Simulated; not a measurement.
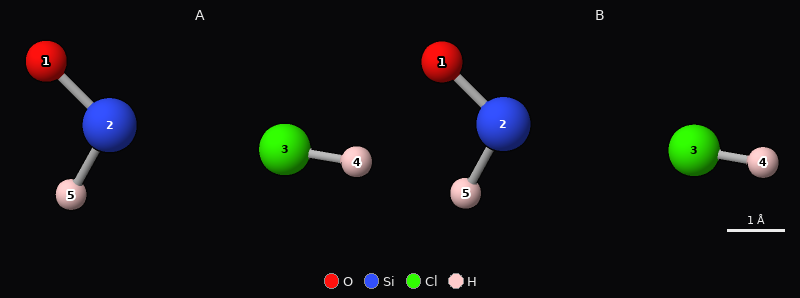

Two geometries of SiH2OCl (charge −1), drawn at one scale. One is the start of a relaxation, the other its converged end. Style: ball-and-stick. Shown at a tilt.

The calculation used RKS PBE0-D4/def2-TZVPD. Settings: force threshold 0.005 eV/Å; at most 200 steps.

> Which geometry has the lower energy?

Structure B is the relaxed one. The largest move after the best rigid fit is that of Cl3, 0.18 Å. By element the largest moves are Cl 0.18 Å, H 0.12 Å, Si 0.12 Å, O 0.09 Å. Near-neighbour distances that change, for instance: Si2–Cl3 3.294 → 3.587 Å, Cl3–H4 1.353 → 1.297 Å, O1–Si2 1.608 → 1.562 Å, Si2–H5 1.626 → 1.615 Å. After 8 geometry steps the energy has fallen by 0.086 eV. The largest force component goes from 1.6 to 0.0047 eV/Å. The forces were under the threshold at step 6 (counted from 0), but the run went on from there. Cost: 24 s on 2 threads of Arm Neoverse V2, on a shared host.

Limits of the set-up: the start holds two separate molecules, 3.3 Å apart at their closest, whose relative position is a soft coordinate.
